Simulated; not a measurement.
# C₂H₄OSi: molecular dynamics (part 1 of 5)

- system: C₂H₄OSi
- method: RKS B3LYP/def2-SVP

It belongs to a series of runs on one base structure; here: dynamics from the highest image of the converged band. Figures and captions count atoms from 1; the log counts them from 0 in places.

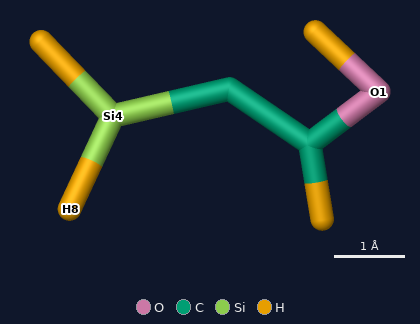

**Figure 1.** The structure as given in the input (stick view, seen on its broad side; atoms are numbered from 1 in the order of the input). Bond lengths as drawn: C–C 1.40 Å, C–H 1.10 Å, C–O 1.28 Å, C–Si 1.72 Å, H–O 1.25 Å and H–Si 1.48 to 1.49 Å.

Input file
```yaml
crystal:
  periodic: [false, false, false]
  atoms:
    - { symbol: O, position_ang: [1.879896, 1.310771, -0.123744] }
    - { symbol: C, position_ang: [0.653106, 1.057045, -0.403425] }
    - { symbol: C, position_ang: [0.190698, 0.018641, 0.411815] }
    - { symbol: Si, position_ang: [-1.115277, -1.084143, 0.246973] }
    - { symbol: H, position_ang: [0.156353, 1.655744, -1.184657] }
    - { symbol: H, position_ang: [1.632263, 0.406396, 0.705756] }
    - { symbol: H, position_ang: [-1.330903, -2.157705, 1.245908] }
    - { symbol: H, position_ang: [-2.066128, -1.206746, -0.898624] }
basis:
  gaussian: { orbitals: def2-SVP }
hamiltonian:
  xc: b3lyp
md:
  timestep: 0.5
  n_steps: 183
  ensemble: nve
  temperature: 300.0
  initial_velocities: maxwell_boltzmann
  seed: 6065
```

Launch command:
```bash
dft run input.yaml --threads 1 --pin off --max-ram 2048MiB --backend cpu --events-out ev --progress --plain --runs-dir out
```

The program's output
```
Engine: dft, x86_64-unknown-linux-gnu
Functional definition: B3LYP
  parameter a0 = 0.2
  parameter ax = 0.72
  parameter ac = 0.81
  exchange = (1 - a0 - ax)*slater_x + ax*b88_x + a0*exact_x
  correlation = (1 - ac)*vwn_rpa_c + ac*lyp_c
868 factors; integrals over basis functions are off by at most 3.6e-4 eV
mean field evaluation 1: about -12045.8785 eV, gradient 5.7e1 eV
mean field evaluation 2: about -12001.3515 eV, gradient 1.3e2 eV
mean field evaluation 4: about -12053.2551 eV, gradient 2.2e1 eV
mean field evaluation 8: about -12054.3266 eV, gradient 1.6e-1 eV
mean field evaluation 16: about -12054.3380 eV, gradient 2.5e-5 eV
mean field -12054.33804080 eV, -442.9887522755 hartree, gradient 2.5e-5 eV, S^2 0.000000; 0 other end points of the search recorded, 0 dependent functions left out
the calculation of the forces begins
reference -12054.33825923 eV, -442.9887603027 hartree; 19, 19 occupied and 61, 61 virtual orbitals, 868 factors
md step     0: t =     0.00 fs  T =   300.0 K  F+E_penalty+E_count = -12054.33804080 eV  E_kin = 0.232668 eV  conserved = -12054.10537280 eV  (28 SCF iters)
these checks for a lower state are left out or cut short: starts, cluster_reference, orbital_swaps, neighbouring_geometries, increment
868 factors; integrals over basis functions are off by at most 3.6e-4 eV
mean field -12054.33639341 eV, -442.9886917352 hartree, gradient 7.9e-5 eV, S^2 0.000000; 0 other end points of the search recorded, 0 dependent functions left out
the calculation of the forces begins
reference -12054.33661131 eV, -442.9886997430 hartree; 19, 19 occupied and 61, 61 virtual orbitals, 868 factors
md step     1: t =     0.50 fs  T =   297.9 K  F+E_penalty+E_count = -12054.33639341 eV  E_kin = 0.231048 eV  conserved = -12054.10534589 eV  (30 SCF iters)
[... from here on the SCF iterations and repeated set-up lines of each step are left out, up to the last step ...]
md step     2: t =     1.00 fs  T =   292.9 K  F+E_penalty+E_count = -12054.33246494 eV  E_kin = 0.227196 eV  conserved = -12054.10526860 eV  (30 SCF iters)
md step     3: t =     1.50 fs  T =   286.7 K  F+E_penalty+E_count = -12054.32749075 eV  E_kin = 0.222341 eV  conserved = -12054.10514998 eV  (30 SCF iters)
md step     4: t =     2.00 fs  T =   281.6 K  F+E_penalty+E_count = -12054.32337285 eV  E_kin = 0.218373 eV  conserved = -12054.10499950 eV  (30 SCF iters)
md step     5: t =     2.50 fs  T =   280.7 K  F+E_penalty+E_count = -12054.32252622 eV  E_kin = 0.217701 eV  conserved = -12054.10482528 eV  (29 SCF iters)
md step     6: t =     3.00 fs  T =   287.7 K  F+E_penalty+E_count = -12054.32775628 eV  E_kin = 0.223126 eV  conserved = -12054.10463069 eV  (29 SCF iters)
md step     7: t =     3.50 fs  T =   306.6 K  F+E_penalty+E_count = -12054.34221639 eV  E_kin = 0.237803 eV  conserved = -12054.10441319 eV  (29 SCF iters)
md step     8: t =     4.00 fs  T =   342.1 K  F+E_penalty+E_count = -12054.36946440 eV  E_kin = 0.265298 eV  conserved = -12054.10416617 eV  (29 SCF iters)
md step     9: t =     4.50 fs  T =   399.3 K  F+E_penalty+E_count = -12054.41359472 eV  E_kin = 0.309709 eV  conserved = -12054.10388538 eV  (29 SCF iters)
md step    10: t =     5.00 fs  T =   484.5 K  F+E_penalty+E_count = -12054.47935200 eV  E_kin = 0.375770 eV  conserved = -12054.10358182 eV  (29 SCF iters)
md step    11: t =     5.50 fs  T =   604.4 K  F+E_penalty+E_count = -12054.57203180 eV  E_kin = 0.468729 eV  conserved = -12054.10330262 eV  (29 SCF iters)
md step    12: t =     6.00 fs  T =   765.5 K  F+E_penalty+E_count = -12054.69686037 eV  E_kin = 0.593705 eV  conserved = -12054.10315537 eV  (29 SCF iters)
md step    13: t =     6.50 fs  T =   972.4 K  F+E_penalty+E_count = -12054.85749634 eV  E_kin = 0.754175 eV  conserved = -12054.10332102 eV  (30 SCF iters)
md step    14: t =     7.00 fs  T =  1224.2 K  F+E_penalty+E_count = -12055.05346551 eV  E_kin = 0.949443 eV  conserved = -12054.10402265 eV  (31 SCF iters)
md step    15: t =     7.50 fs  T =  1510.6 K  F+E_penalty+E_count = -12055.27697695 eV  E_kin = 1.171565 eV  conserved = -12054.10541191 eV  (32 SCF iters)
md step    16: t =     8.00 fs  T =  1809.6 K  F+E_penalty+E_count = -12055.51077683 eV  E_kin = 1.403436 eV  conserved = -12054.10734068 eV  (32 SCF iters)
md step    17: t =     8.50 fs  T =  2090.1 K  F+E_penalty+E_count = -12055.73013245 eV  E_kin = 1.620974 eV  conserved = -12054.10915824 eV  (32 SCF iters)
md step    18: t =     9.00 fs  T =  2323.3 K  F+E_penalty+E_count = -12055.91168728 eV  E_kin = 1.801866 eV  conserved = -12054.10982087 eV  (29 SCF iters)
md step    19: t =     9.50 fs  T =  2499.2 K  F+E_penalty+E_count = -12056.04705949 eV  E_kin = 1.938285 eV  conserved = -12054.10877424 eV  (28 SCF iters)
md step    20: t =    10.00 fs  T =  2633.5 K  F+E_penalty+E_count = -12056.14946759 eV  E_kin = 2.042423 eV  conserved = -12054.10704440 eV  (28 SCF iters)
md step    21: t =    10.50 fs  T =  2750.5 K  F+E_penalty+E_count = -12056.23994249 eV  E_kin = 2.133189 eV  conserved = -12054.10675322 eV  (27 SCF iters)
md step    22: t =    11.00 fs  T =  2852.5 K  F+E_penalty+E_count = -12056.32089137 eV  E_kin = 2.212295 eV  conserved = -12054.10859642 eV  (28 SCF iters)
md step    23: t =    11.50 fs  T =  2910.3 K  F+E_penalty+E_count = -12056.36800555 eV  E_kin = 2.257118 eV  conserved = -12054.11088787 eV  (28 SCF iters)
md step    24: t =    12.00 fs  T =  2888.0 K  F+E_penalty+E_count = -12056.35157246 eV  E_kin = 2.239805 eV  conserved = -12054.11176741 eV  (27 SCF iters)
md step    25: t =    12.50 fs  T =  2771.8 K  F+E_penalty+E_count = -12056.26065492 eV  E_kin = 2.149705 eV  conserved = -12054.11095023 eV  (30 SCF iters)
md step    26: t =    13.00 fs  T =  2576.6 K  F+E_penalty+E_count = -12056.10751267 eV  E_kin = 1.998274 eV  conserved = -12054.10923834 eV  (30 SCF iters)
md step    27: t =    13.50 fs  T =  2333.4 K  F+E_penalty+E_count = -12055.91716867 eV  E_kin = 1.809711 eV  conserved = -12054.10745795 eV  (26 SCF iters)
md step    28: t =    14.00 fs  T =  2075.7 K  F+E_penalty+E_count = -12055.71589692 eV  E_kin = 1.609861 eV  conserved = -12054.10603640 eV  (27 SCF iters)
md step    29: t =    14.50 fs  T =  1830.8 K  F+E_penalty+E_count = -12055.52493987 eV  E_kin = 1.419874 eV  conserved = -12054.10506573 eV  (26 SCF iters)
md step    30: t =    15.00 fs  T =  1617.5 K  F+E_penalty+E_count = -12055.35897022 eV  E_kin = 1.254491 eV  conserved = -12054.10447887 eV  (29 SCF iters)
md step    31: t =    15.50 fs  T =  1447.7 K  F+E_penalty+E_count = -12055.22694447 eV  E_kin = 1.122776 eV  conserved = -12054.10416808 eV  (29 SCF iters)
md step    32: t =    16.00 fs  T =  1327.5 K  F+E_penalty+E_count = -12055.13362877 eV  E_kin = 1.029588 eV  conserved = -12054.10404030 eV  (29 SCF iters)
md step    33: t =    16.50 fs  T =  1259.6 K  F+E_penalty+E_count = -12055.08095248 eV  E_kin = 0.976915 eV  conserved = -12054.10403781 eV  (30 SCF iters)
md step    34: t =    17.00 fs  T =  1243.9 K  F+E_penalty+E_count = -12055.06886294 eV  E_kin = 0.964718 eV  conserved = -12054.10414498 eV  (29 SCF iters)
md step    35: t =    17.50 fs  T =  1278.0 K  F+E_penalty+E_count = -12055.09556263 eV  E_kin = 0.991168 eV  conserved = -12054.10439438 eV  (29 SCF iters)
md step    36: t =    18.00 fs  T =  1356.7 K  F+E_penalty+E_count = -12055.15704285 eV  E_kin = 1.052167 eV  conserved = -12054.10487566 eV  (30 SCF iters)
md step    37: t =    18.50 fs  T =  1470.0 K  F+E_penalty+E_count = -12055.24583488 eV  E_kin = 1.140101 eV  conserved = -12054.10573415 eV  (30 SCF iters)
md step    38: t =    19.00 fs  T =  1601.3 K  F+E_penalty+E_count = -12055.34906796 eV  E_kin = 1.241933 eV  conserved = -12054.10713467 eV  (30 SCF iters)
md step    39: t =    19.50 fs  T =  1724.4 K  F+E_penalty+E_count = -12055.44653519 eV  E_kin = 1.337414 eV  conserved = -12054.10912114 eV  (26 SCF iters)
md step    40: t =    20.00 fs  T =  1804.9 K  F+E_penalty+E_count = -12055.51105471 eV  E_kin = 1.399771 eV  conserved = -12054.11128371 eV  (30 SCF iters)
md step    41: t =    20.50 fs  T =  1809.9 K  F+E_penalty+E_count = -12055.51597105 eV  E_kin = 1.403659 eV  conserved = -12054.11231197 eV  (30 SCF iters)
md step    42: t =    21.00 fs  T =  1734.2 K  F+E_penalty+E_count = -12055.45515943 eV  E_kin = 1.344964 eV  conserved = -12054.11019547 eV  (30 SCF iters)
md step    43: t =    21.50 fs  T =  1631.4 K  F+E_penalty+E_count = -12055.36972437 eV  E_kin = 1.265220 eV  conserved = -12054.10450399 eV  (30 SCF iters)
md step    44: t =    22.00 fs  T =  1609.6 K  F+E_penalty+E_count = -12055.34781121 eV  E_kin = 1.248366 eV  conserved = -12054.09944505 eV  (30 SCF iters)
md step    45: t =    22.50 fs  T =  1754.8 K  F+E_penalty+E_count = -12055.46183592 eV  E_kin = 1.360986 eV  conserved = -12054.10085012 eV  (30 SCF iters)
md step    46: t =    23.00 fs  T =  2040.9 K  F+E_penalty+E_count = -12055.69070994 eV  E_kin = 1.582854 eV  conserved = -12054.10785587 eV  (30 SCF iters)
md step    47: t =    23.50 fs  T =  2344.6 K  F+E_penalty+E_count = -12055.93228280 eV  E_kin = 1.818343 eV  conserved = -12054.11393987 eV  (30 SCF iters)
md step    48: t =    24.00 fs  T =  2548.4 K  F+E_penalty+E_count = -12056.09199086 eV  E_kin = 1.976469 eV  conserved = -12054.11552234 eV  (31 SCF iters)
md step    49: t =    24.50 fs  T =  2609.0 K  F+E_penalty+E_count = -12056.13718231 eV  E_kin = 2.023438 eV  conserved = -12054.11374423 eV  (31 SCF iters)
md step    50: t =    25.00 fs  T =  2546.9 K  F+E_penalty+E_count = -12056.08622512 eV  E_kin = 1.975299 eV  conserved = -12054.11092596 eV  (32 SCF iters)
md step    51: t =    25.50 fs  T =  2408.6 K  F+E_penalty+E_count = -12055.97648803 eV  E_kin = 1.868044 eV  conserved = -12054.10844387 eV  (31 SCF iters)
md step    52: t =    26.00 fs  T =  2238.9 K  F+E_penalty+E_count = -12055.84310551 eV  E_kin = 1.736404 eV  conserved = -12054.10670183 eV  (32 SCF iters)
md step    53: t =    26.50 fs  T =  2070.8 K  F+E_penalty+E_count = -12055.71163876 eV  E_kin = 1.606007 eV  conserved = -12054.10563143 eV  (31 SCF iters)
md step    54: t =    27.00 fs  T =  1925.2 K  F+E_penalty+E_count = -12055.59817721 eV  E_kin = 1.493137 eV  conserved = -12054.10504023 eV  (32 SCF iters)
md step    55: t =    27.50 fs  T =  1814.2 K  F+E_penalty+E_count = -12055.51175800 eV  E_kin = 1.407005 eV  conserved = -12054.10475286 eV  (32 SCF iters)
md step    56: t =    28.00 fs  T =  1743.4 K  F+E_penalty+E_count = -12055.45679328 eV  E_kin = 1.352142 eV  conserved = -12054.10465098 eV  (28 SCF iters)
md step    57: t =    28.50 fs  T =  1715.0 K  F+E_penalty+E_count = -12055.43476903 eV  E_kin = 1.330089 eV  conserved = -12054.10467958 eV  (32 SCF iters)
md step    58: t =    29.00 fs  T =  1728.1 K  F+E_penalty+E_count = -12055.44505797 eV  E_kin = 1.340212 eV  conserved = -12054.10484611 eV  (33 SCF iters)
md step    59: t =    29.50 fs  T =  1778.8 K  F+E_penalty+E_count = -12055.48482207 eV  E_kin = 1.379598 eV  conserved = -12054.10522457 eV  (28 SCF iters)
md step    60: t =    30.00 fs  T =  1859.3 K  F+E_penalty+E_count = -12055.54795655 eV  E_kin = 1.441995 eV  conserved = -12054.10596175 eV  (28 SCF iters)
md step    61: t =    30.50 fs  T =  1954.4 K  F+E_penalty+E_count = -12055.62305076 eV  E_kin = 1.515785 eV  conserved = -12054.10726548 eV  (28 SCF iters)
md step    62: t =    31.00 fs  T =  2039.0 K  F+E_penalty+E_count = -12055.69066643 eV  E_kin = 1.581338 eV  conserved = -12054.10932884 eV  (28 SCF iters)
md step    63: t =    31.50 fs  T =  2074.9 K  F+E_penalty+E_count = -12055.72131493 eV  E_kin = 1.609235 eV  conserved = -12054.11207974 eV  (28 SCF iters)
md step    64: t =    32.00 fs  T =  2015.9 K  F+E_penalty+E_count = -12055.67809793 eV  E_kin = 1.563438 eV  conserved = -12054.11466031 eV  (28 SCF iters)
md step    65: t =    32.50 fs  T =  1826.5 K  F+E_penalty+E_count = -12055.53144240 eV  E_kin = 1.416542 eV  conserved = -12054.11490076 eV  (28 SCF iters)
md step    66: t =    33.00 fs  T =  1522.9 K  F+E_penalty+E_count = -12055.29136407 eV  E_kin = 1.181114 eV  conserved = -12054.11024972 eV  (29 SCF iters)
md step    67: t =    33.50 fs  T =  1209.3 K  F+E_penalty+E_count = -12055.03967794 eV  E_kin = 0.937917 eV  conserved = -12054.10176061 eV  (29 SCF iters)
md step    68: t =    34.00 fs  T =  1043.9 K  F+E_penalty+E_count = -12054.90633606 eV  E_kin = 0.809626 eV  conserved = -12054.09671037 eV  (29 SCF iters)
md step    69: t =    34.50 fs  T =  1114.3 K  F+E_penalty+E_count = -12054.96493394 eV  E_kin = 0.864218 eV  conserved = -12054.10071598 eV  (29 SCF iters)
md step    70: t =    35.00 fs  T =  1351.5 K  F+E_penalty+E_count = -12055.15733181 eV  E_kin = 1.048194 eV  conserved = -12054.10913819 eV  (29 SCF iters)
md step    71: t =    35.50 fs  T =  1600.2 K  F+E_penalty+E_count = -12055.35538666 eV  E_kin = 1.241038 eV  conserved = -12054.11434900 eV  (29 SCF iters)
md step    72: t =    36.00 fs  T =  1746.7 K  F+E_penalty+E_count = -12055.46928819 eV  E_kin = 1.354690 eV  conserved = -12054.11459848 eV  (29 SCF iters)
md step    73: t =    36.50 fs  T =  1765.1 K  F+E_penalty+E_count = -12055.48113741 eV  E_kin = 1.368922 eV  conserved = -12054.11221496 eV  (32 SCF iters)
md step    74: t =    37.00 fs  T =  1685.6 K  F+E_penalty+E_count = -12055.41674699 eV  E_kin = 1.307302 eV  conserved = -12054.10944482 eV  (29 SCF iters)
md step    75: t =    37.50 fs  T =  1554.3 K  F+E_penalty+E_count = -12055.31268623 eV  E_kin = 1.205430 eV  conserved = -12054.10725594 eV  (29 SCF iters)
md step    76: t =    38.00 fs  T =  1410.8 K  F+E_penalty+E_count = -12055.19993648 eV  E_kin = 1.094142 eV  conserved = -12054.10579471 eV  (28 SCF iters)
md step    77: t =    38.50 fs  T =  1283.1 K  F+E_penalty+E_count = -12055.10006047 eV  E_kin = 0.995150 eV  conserved = -12054.10491024 eV  (30 SCF iters)
md step    78: t =    39.00 fs  T =  1188.9 K  F+E_penalty+E_count = -12055.02649469 eV  E_kin = 0.922073 eV  conserved = -12054.10442122 eV  (30 SCF iters)
md step    79: t =    39.50 fs  T =  1138.1 K  F+E_penalty+E_count = -12054.98683611 eV  E_kin = 0.882644 eV  conserved = -12054.10419258 eV  (29 SCF iters)
md step    80: t =    40.00 fs  T =  1135.4 K  F+E_penalty+E_count = -12054.98469238 eV  E_kin = 0.880546 eV  conserved = -12054.10414637 eV  (29 SCF iters)
md step    81: t =    40.50 fs  T =  1181.8 K  F+E_penalty+E_count = -12055.02078680 eV  E_kin = 0.916529 eV  conserved = -12054.10425794 eV  (30 SCF iters)
md step    82: t =    41.00 fs  T =  1274.9 K  F+E_penalty+E_count = -12055.09331255 eV  E_kin = 0.988757 eV  conserved = -12054.10455592 eV  (29 SCF iters)
md step    83: t =    41.50 fs  T =  1408.5 K  F+E_penalty+E_count = -12055.19751828 eV  E_kin = 1.092389 eV  conserved = -12054.10512956 eV  (29 SCF iters)
md step    84: t =    42.00 fs  T =  1570.9 K  F+E_penalty+E_count = -12055.32443180 eV  E_kin = 1.218294 eV  conserved = -12054.10613736 eV  (29 SCF iters)
md step    85: t =    42.50 fs  T =  1741.8 K  F+E_penalty+E_count = -12055.45867692 eV  E_kin = 1.350889 eV  conserved = -12054.10778743 eV  (29 SCF iters)
md step    86: t =    43.00 fs  T =  1889.7 K  F+E_penalty+E_count = -12055.57582163 eV  E_kin = 1.465595 eV  conserved = -12054.11022638 eV  (29 SCF iters)
md step    87: t =    43.50 fs  T =  1970.2 K  F+E_penalty+E_count = -12055.64118182 eV  E_kin = 1.527970 eV  conserved = -12054.11321176 eV  (29 SCF iters)
md step    88: t =    44.00 fs  T =  1933.6 K  F+E_penalty+E_count = -12055.61511198 eV  E_kin = 1.499590 eV  conserved = -12054.11552174 eV  (29 SCF iters)
md step    89: t =    44.50 fs  T =  1751.2 K  F+E_penalty+E_count = -12055.47279994 eV  E_kin = 1.358150 eV  conserved = -12054.11465016 eV  (29 SCF iters)
md step    90: t =    45.00 fs  T =  1458.8 K  F+E_penalty+E_count = -12055.24002814 eV  E_kin = 1.131420 eV  conserved = -12054.10860772 eV  (29 SCF iters)
md step    91: t =    45.50 fs  T =  1180.1 K  F+E_penalty+E_count = -12055.01556793 eV  E_kin = 0.915213 eV  conserved = -12054.10035467 eV  (28 SCF iters)
md step    92: t =    46.00 fs  T =  1063.1 K  F+E_penalty+E_count = -12054.92223042 eV  E_kin = 0.824484 eV  conserved = -12054.09774688 eV  (31 SCF iters)
md step    93: t =    46.50 fs  T =  1153.6 K  F+E_penalty+E_count = -12054.99807757 eV  E_kin = 0.894682 eV  conserved = -12054.10339579 eV  (31 SCF iters)
md step    94: t =    47.00 fs  T =  1354.6 K  F+E_penalty+E_count = -12055.16126839 eV  E_kin = 1.050609 eV  conserved = -12054.11065943 eV  (31 SCF iters)
md step    95: t =    47.50 fs  T =  1528.3 K  F+E_penalty+E_count = -12055.29889274 eV  E_kin = 1.185254 eV  conserved = -12054.11363831 eV  (30 SCF iters)
md step    96: t =    48.00 fs  T =  1600.8 K  F+E_penalty+E_count = -12055.35397780 eV  E_kin = 1.241513 eV  conserved = -12054.11246457 eV  (32 SCF iters)
md step    97: t =    48.50 fs  T =  1576.0 K  F+E_penalty+E_count = -12055.33198196 eV  E_kin = 1.222276 eV  conserved = -12054.10970609 eV  (31 SCF iters)
md step    98: t =    49.00 fs  T =  1495.4 K  F+E_penalty+E_count = -12055.26691696 eV  E_kin = 1.159773 eV  conserved = -12054.10714403 eV  (31 SCF iters)
md step    99: t =    49.50 fs  T =  1403.8 K  F+E_penalty+E_count = -12055.19411796 eV  E_kin = 1.088750 eV  conserved = -12054.10536799 eV  (32 SCF iters)
md step   100: t =    50.00 fs  T =  1334.7 K  F+E_penalty+E_count = -12055.13950478 eV  E_kin = 1.035157 eV  conserved = -12054.10434819 eV  (32 SCF iters)
md step   101: t =    50.50 fs  T =  1308.4 K  F+E_penalty+E_count = -12055.11861888 eV  E_kin = 1.014739 eV  conserved = -12054.10387990 eV  (31 SCF iters)
md step   102: t =    51.00 fs  T =  1334.7 K  F+E_penalty+E_count = -12055.13895185 eV  E_kin = 1.035178 eV  conserved = -12054.10377414 eV  (32 SCF iters)
md step   103: t =    51.50 fs  T =  1416.5 K  F+E_penalty+E_count = -12055.20246692 eV  E_kin = 1.098559 eV  conserved = -12054.10390806 eV  (32 SCF iters)
md step   104: t =    52.00 fs  T =  1551.3 K  F+E_penalty+E_count = -12055.30733605 eV  E_kin = 1.203108 eV  conserved = -12054.10422784 eV  (32 SCF iters)
md step   105: t =    52.50 fs  T =  1732.9 K  F+E_penalty+E_count = -12055.44872559 eV  E_kin = 1.343978 eV  conserved = -12054.10474790 eV  (32 SCF iters)
md step   106: t =    53.00 fs  T =  1951.0 K  F+E_penalty+E_count = -12055.61863496 eV  E_kin = 1.513090 eV  conserved = -12054.10554447 eV  (32 SCF iters)
md step   107: t =    53.50 fs  T =  2189.5 K  F+E_penalty+E_count = -12055.80484990 eV  E_kin = 1.698099 eV  conserved = -12054.10675053 eV  (32 SCF iters)
md step   108: t =    54.00 fs  T =  2425.0 K  F+E_penalty+E_count = -12055.98920492 eV  E_kin = 1.880704 eV  conserved = -12054.10850101 eV  (32 SCF iters)
md step   109: t =    54.50 fs  T =  2624.3 K  F+E_penalty+E_count = -12056.14604748 eV  E_kin = 2.035267 eV  conserved = -12054.11078045 eV  (32 SCF iters)
md step   110: t =    55.00 fs  T =  2746.8 K  F+E_penalty+E_count = -12056.24336291 eV  E_kin = 2.130271 eV  conserved = -12054.11309160 eV  (32 SCF iters)
md step   111: t =    55.50 fs  T =  2755.7 K  F+E_penalty+E_count = -12056.25129686 eV  E_kin = 2.137217 eV  conserved = -12054.11408011 eV  (31 SCF iters)
```

The B3LYP/def2-SVP dynamics run behind this (8 atoms in its input) took 16 min (wall time) on one thread of Intel Xeon at 2.5 GHz (Skylake/Cascade Lake), with a peak memory of 0.16 GiB. The host was shared with other jobs. The program was a development build.
